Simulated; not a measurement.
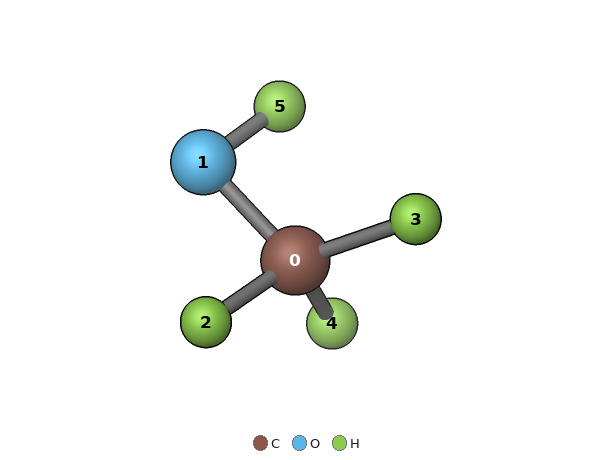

Starting geometry of the run. Atoms are numbered from 0, in the order of the input.

The calculation was set up as follows.

```yaml
crystal:
  periodic: [false, false, false]
  atoms:
    - {symbol: C, position_ang: [-0.063323, -0.146321, -0.192581]}
    - {symbol: O, position_ang: [-0.263828, 0.135081, 0.832699]}
    - {symbol: H, position_ang: [-0.839360, -0.817475, -0.080569]}
    - {symbol: H, position_ang: [0.999586, -0.616438, -0.352576]}
    - {symbol: H, position_ang: [-0.243947, 0.720943, -0.961494]}
    - {symbol: H, position_ang: [0.410872, 0.724211, 0.754522]}
basis:
  gaussian: {orbitals: def2-SVP}
hamiltonian: {xc: pbe, dispersion: d4}
relax: {f_tol: 0.03, max_steps: 250}
```

Command:

```sh
dft run in.yaml --threads 2 --pin off --events-out ev --progress --plain --max-ram 4352MiB
```

Output (its end):

```
mean field -3142.58834055 eV, -115.4879913923 hartree, gradient 7.3e-6 eV, S^2 0.000000; 1 other end points of the search recorded, 0 dependent functions left out
the calculation of the forces begins
reference -3142.58836207 eV, -115.4879921830 hartree; 9, 9 occupied and 39, 39 virtual orbitals, 533 factors
Total energy: -3142.62997506 eV, -115.4895214325 hartree
Atom 0 at    -0.086941    -0.200779    -0.263542 Å, force    -0.006738    -0.009778    -0.007762 eV/Å
Atom 1 at    -0.175490     0.313443     1.046900 Å, force     0.003813     0.000337    -0.006967 eV/Å
Atom 2 at    -0.870960    -0.978172    -0.370381 Å, force     0.000053     0.000177     0.000304 eV/Å
Atom 3 at     0.892332    -0.691361    -0.490313 Å, force     0.000018     0.004329     0.006240 eV/Å
Atom 4 at    -0.272346     0.561626    -1.060682 Å, force     0.001348     0.002919     0.006845 eV/Å
Atom 5 at     0.513404     0.995244     1.138018 Å, force     0.001506     0.002016     0.001339 eV/Å
Dipole moment:     0.226780     0.122273    -0.194454 e Å
```

Cost: the run behind this (6 atoms in its input) took 2 s (wall time) on 2 threads of Intel Xeon 6975P-C. The host was shared, and the program was a development build.
